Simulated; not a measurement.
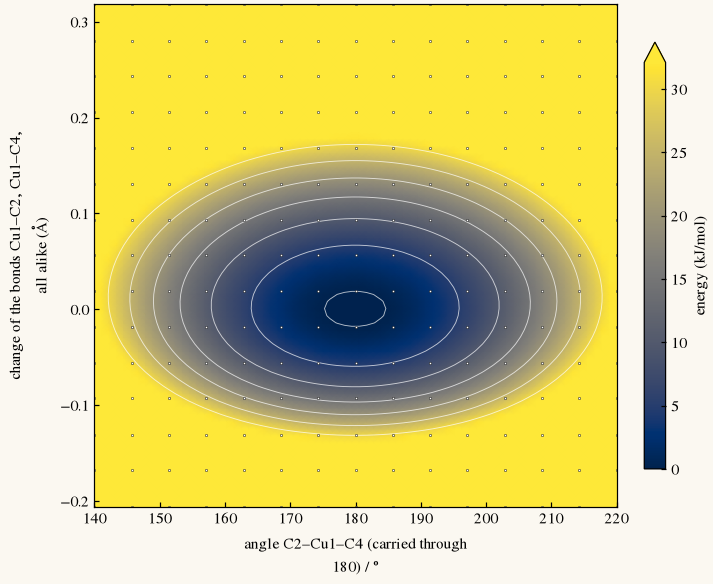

Cu(CO)Me (C₂H₃CuO). Coordinates scanned: (1) angle C2–Cu1–C4 (carried through 180); (2) change of the bonds Cu1–C2, Cu1–C4, all alike. Nothing is relaxed (all other coordinates rigid). Grid: 15 × 15 points. Points are written as (first, second). All energies are given in kJ/mol relative to the lowest grid point. Method: RKS PBE-D4/def2-SVP.

Drawn: a smooth colour map with a few white contour lines, dots at the grid points, one colour for all values above the top of the scale. Between grid points the surface is interpolated.

**Estimate the position of the minimum and the force constants in these coordinates.**

The interpolated minimum is at the first coordinate ≈ 180.0°, the second coordinate ≈ 0.000 Å. The curvatures there are about 1.5 eV/rad² and 29 eV/Å², with a cross term of about 0 eV/(rad·Å). Round the minimum the two coordinates are nearly uncoupled. (1 eV is 96.5 kJ/mol.)

Timing: the run behind this (7 atoms in its input) needed 8.9 min of wall time on one thread of AMD EPYC 7R13 (Zen 3). Command: `dft run input.yaml --threads 1 --pin off --max-ram 2560MiB --backend cpu --events-out ev --progress --plain --runs-dir out`. The host was shared, and the program was a development build.
